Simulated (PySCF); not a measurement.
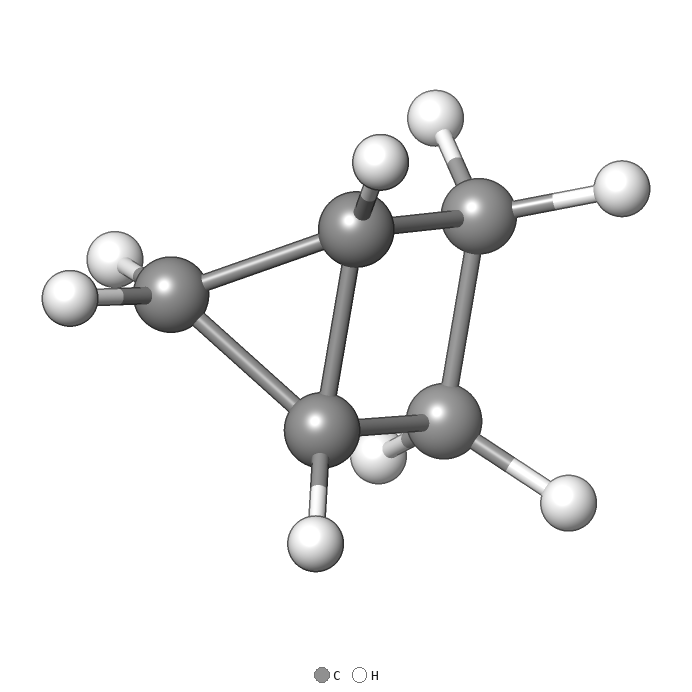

Ball-and-stick drawing of a structure. Every bond is drawn as one stick, whatever its order.

The computed structure is the end point of a PBE0-D3(BJ)/def2-SVP optimisation. No frequency run is at hand to confirm it as a minimum.

Question: What is the molecular formula?

Answer: C5H8, 13 atoms: 5 carbon and 8 hydrogen.

Question: Give the symmetry (Schoenflies symbol).

Answer: Cs.

Question: How many atoms are distinct by symmetry?

Answer: 8: 2 C, 2 C, 1 C, 2 H, 2 H, 2 H, 1 H, 1 H.

Question: Count the bonded pairs by element.

Answer: 8 C–H, 6 C–C.

The parts below concern this one geometry. Atoms keep their numbers from picture to picture.

Shape

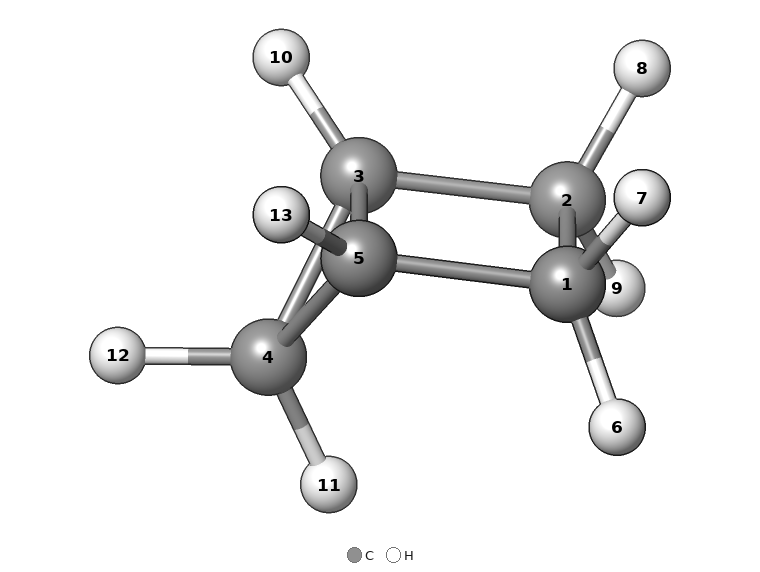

Atoms carry their numbers in the input. No frequency run is at hand to confirm it as a minimum.

Question: What is the dihedral angle C4–C3–C5–C1?

Answer: 113° in size, that is anticlinal.

NMR shielding

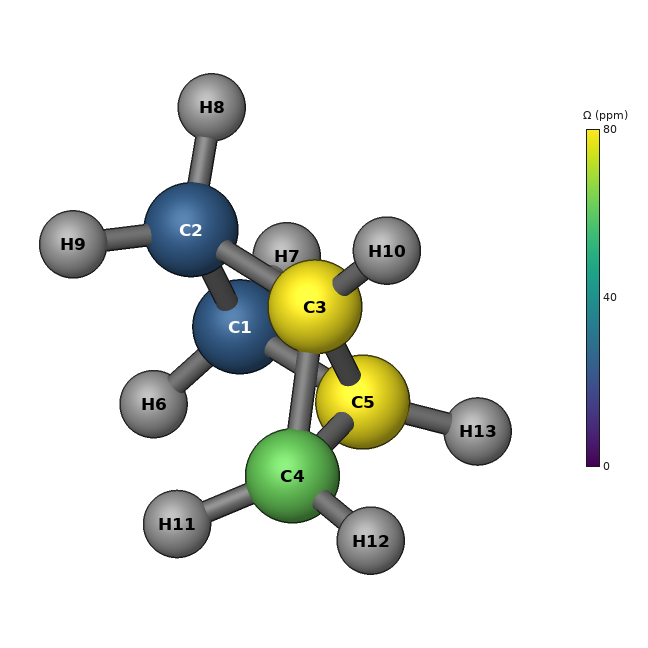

The C atoms are coloured by the span of their shielding tensor. No frequency run is at hand to confirm it as a minimum. Level of theory: GIAO WP04/pcSseg-2 NMR shielding, non-relativistic, gas phase (PySCF 2.14.0). Principal shieldings σ11 ≤ σ22 ≤ σ33, span Ω = σ33 − σ11, skew κ = 3(σiso − σ22)/Ω.

Question: Which C atom has the most anisotropic shielding?

Answer: C3, C5, with a span of 79 ppm.

Give the shielding tensors of the C atoms.

| atom | σ11 | σ22 | σ33 | σiso | Ω | κ |
| --- | --- | --- | --- | --- | --- | --- |
| C1, C2 | 133.4 | 140.6 | 157.3 | 143.8 | 23.9 | 0.40 |
| C3, C5 | 124.3 | 135.8 | 203.6 | 154.6 | 79.3 | 0.71 |
| C4 | 131.5 | 137.1 | 193.1 | 153.9 | 61.6 | 0.82 |

Shieldings and span in ppm.

Dipole moment

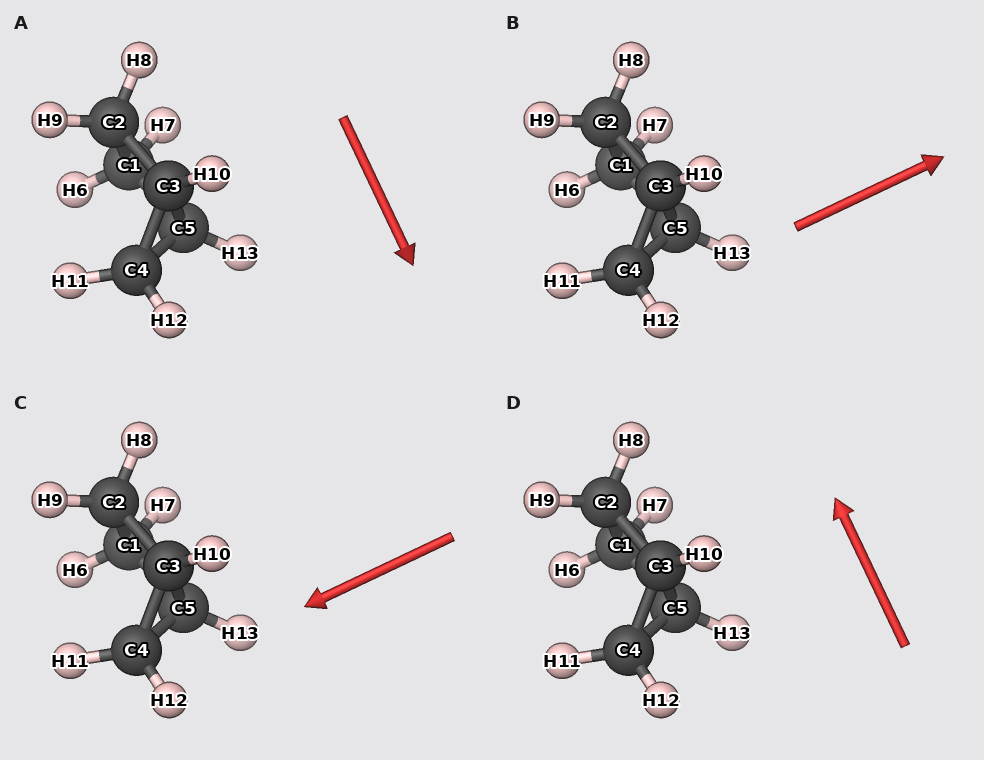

The same molecule four times, each with an arrow. No frequency run is at hand to confirm it as a minimum. Level of theory: PBE0/6-31+G*, gas phase (PySCF 2.14.0).

Question: Which arrow points along the dipole moment, from the negative to the positive end?

Answer: B. The dipole moment is 0.29 D; it points from the side of H11 to the side of H10, H13 (the outermost atoms at the two ends).

Core levels

No frequency run is at hand to confirm it as a minimum. Level of theory: delta-SCF UKS SCAN, pcX-2 on the ionised atom, pcseg-1 elsewhere, spin-free X2C (PySCF 2.14.0).

Give the core-electron binding energies (to vacuum) of C1 1s, C3 1s, C4 1s.

```
atom  level  binding energy (eV)
  C1     1s                290.5
  C3     1s                290.4
  C4     1s                290.5
```

Time and hardware: 4 timed runs behind this (inputs of 13 atoms) took 9.5 to 34 s of wall time each, on one thread (processor not recorded). For example: TDDFT PBE0/6-31+G*, 9.5 s; PBE0-D3(BJ)/def2-SVP geometry optimisation, 29 s; WP04/pcSseg-2 NMR shielding, 34 s. The times give a sense of scale, and aren't a controlled comparison.
